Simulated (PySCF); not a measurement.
Consider C6H7N2 (charge +1).

Input

```
{"job": {"kind": "nmr", "xc": "PBE0", "basis": "pcSseg-1"}, "charge": 1, "multiplicity": 1}
C     -1.867654     2.495536    -0.186505
C     -1.727180     1.308108    -0.171729
C     -1.528442    -0.132769    -0.153515
N     -0.116412    -0.443175    -0.015035
C      0.547592    -0.597127     1.164546
C      1.860008    -0.808665     0.867732
N      1.964603    -0.773856    -0.488710
C      0.758774    -0.548897    -1.005926
H     -2.020903     3.534643    -0.201701
H     -1.905555    -0.567196    -1.084060
H     -2.071336    -0.567622     0.690555
H      0.055471    -0.548386     2.115018
H      2.697594    -0.977054     1.513851
H      2.819567    -0.899558    -1.015090
H      0.529461    -0.465990    -2.051344
```

Run with:

```sh
OMP_NUM_THREADS=1 python probes_run.py task.json out
```

Geometry: GFN2-xTB.

Method: PySCF 2.14.0, PBE0/pcSseg-1, SCF density, gas phase, non-relativistic.

Question: Predict the electron density and electron localisation function between the atoms.

Answer: C–N (1.33 Å): the density is about 2.5 e/Å³ at the midpoint; the ELF peaks at about 0.90 between the atoms, as expected for localised, covalent bonding.
N–H (1.01 Å): ρ at the midpoint is about 3 e/Å³; the ELF climbs to about 1 towards the hydrogen, as it does in any bond to H; a covalent bond by its length.
C–C (1.36 Å): ρ is about 2.2 e/Å³ halfway; the ELF peaks at about 0.95 between the atoms: a covalent bond.
C–N (1.45 Å): ρ is about 1.9 e/Å³ halfway; the ELF peaks at about 0.95 between the atoms, as expected for a shared electron pair.

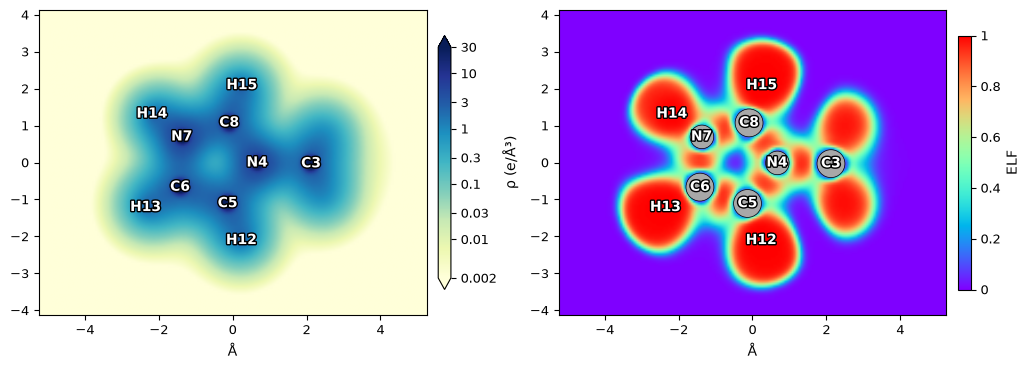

Computed electron density and electron localisation function on the plane of atoms N4, C5 and C6, in this order. Grey discs cover the atomic cores in the ELF map. 

Time and hardware: the PBE0/pcSseg-1 NMR shielding run behind this (15 atoms in its input) took 79 s on one thread (processor not recorded).
